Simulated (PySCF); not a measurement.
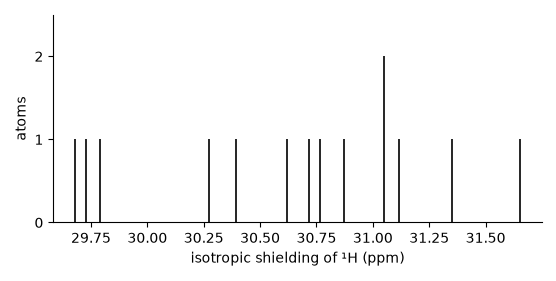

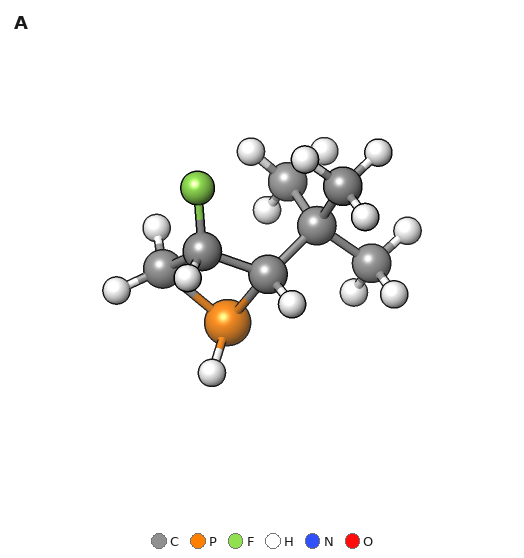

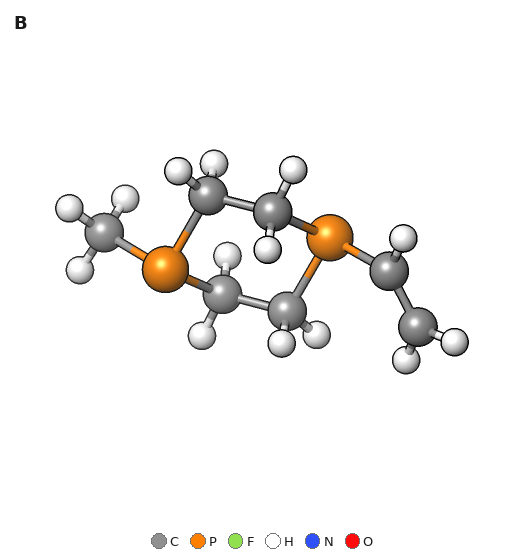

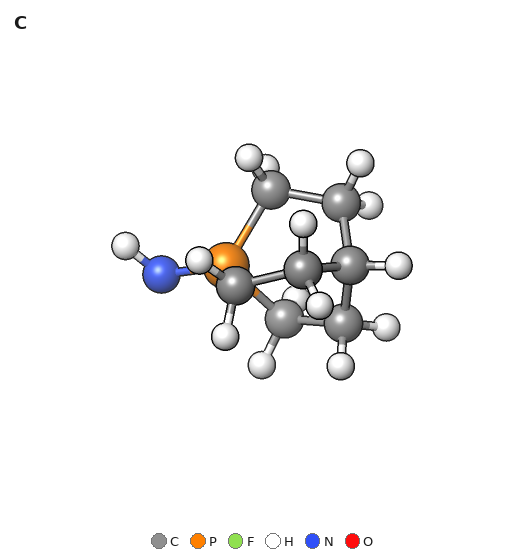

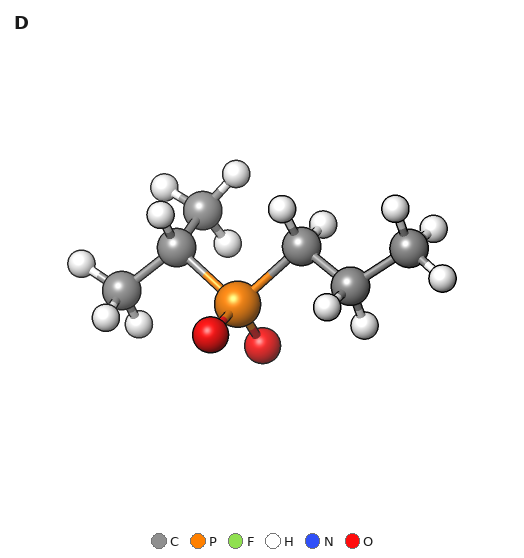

The sticks are computed shieldings of one of the molecules, for one fixed geometry (GFN2-xTB) with near-equal lines merged to their mean. Low shielding means a high chemical shift. Method: GIAO PBE0/pcSseg-1 NMR shielding, non-relativistic, gas phase (PySCF 2.14.0).

Match the spectrum to a structure.

Answer. D, `CCC[P@](=O)([O-])C(C)C`. Its 14 H atoms give lines at 29.68, 29.73, 29.79, 30.27, 30.39, 30.62, 30.72, 30.76, 30.87, 31.05 (2 atoms), 31.12, 31.35, 31.65 ppm.

The geometry is semi-empirical. Around P such bond lengths and angles can be off by a tenth of an ångström or more and by several degrees, and values that hang on the shape move with them.

Time and hardware: 4 timed runs behind this (PBE0/pcSseg-1 NMR shielding; inputs of 23 atoms) needed 2.3 to 3.1 min of wall time each, on one thread (processor not recorded).
